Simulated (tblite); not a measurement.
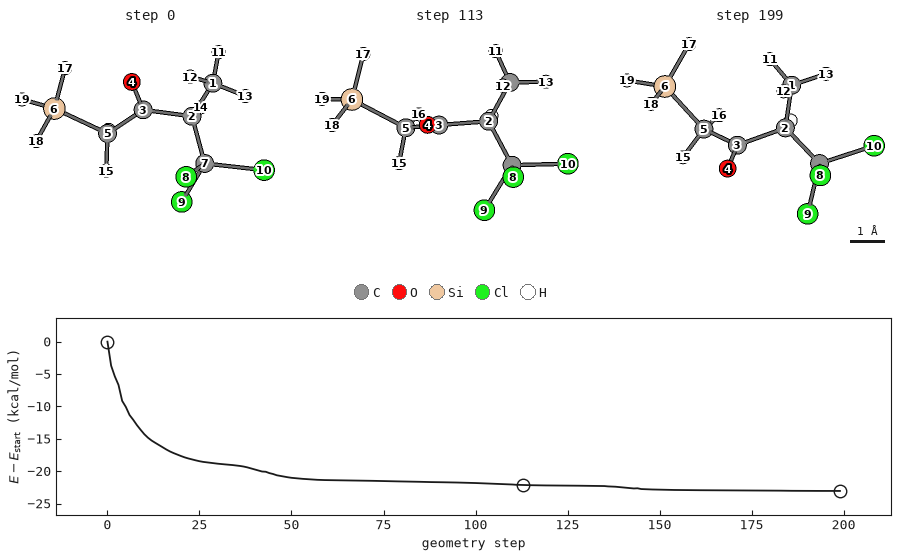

Frames of a relaxation of C5H9Cl3OSi, marked on the history of the run. Style: ball-and-stick. Shown at a tilt.

Method: GFN2-xTB geometry optimisation, gas phase in tblite. 

### What happens along the run?

Over 199 geometry steps the energy falls by 23.1 kcal/mol. The atom that moves furthest after the best rigid fit is O4 (2.61 Å). Largest moves by element: O 2.61 Å, H 1.48 Å, C 1.08 Å, Cl 1.06 Å, Si 0.73 Å. Among the contacts that change: O4–Si6 2.591 → 3.273 Å, C2–C3 1.488 → 1.541 Å, C5–H15 1.133 → 1.089 Å, C5–Si6 1.885 → 1.924 Å. Among the angles between lasting bonds that change: C2–C3–C5 126.5° → 115.5°, C3–C5–H15 114.3° → 108.2°, C5–Si6–H19 112.2° → 106.4°. Among other motions, groups turn about C2–C3 by about 85°, C3–C5 by about 70°, C5–Si6 by about 55°. From step 0 to 113: O4 moves most (1.46 Å), energy −22.1 kcal/mol. From step 113 to 199: O4 moves most (1.28 Å), energy −0.92 kcal/mol.

Time and hardware: the GFN2-xTB geometry optimisation behind this (19 atoms in its input) took 11 s of wall time on one thread of Intel Xeon at 2.5 GHz, with a peak memory of 0.18 GiB. The host was shared with other jobs, which can slow a run.
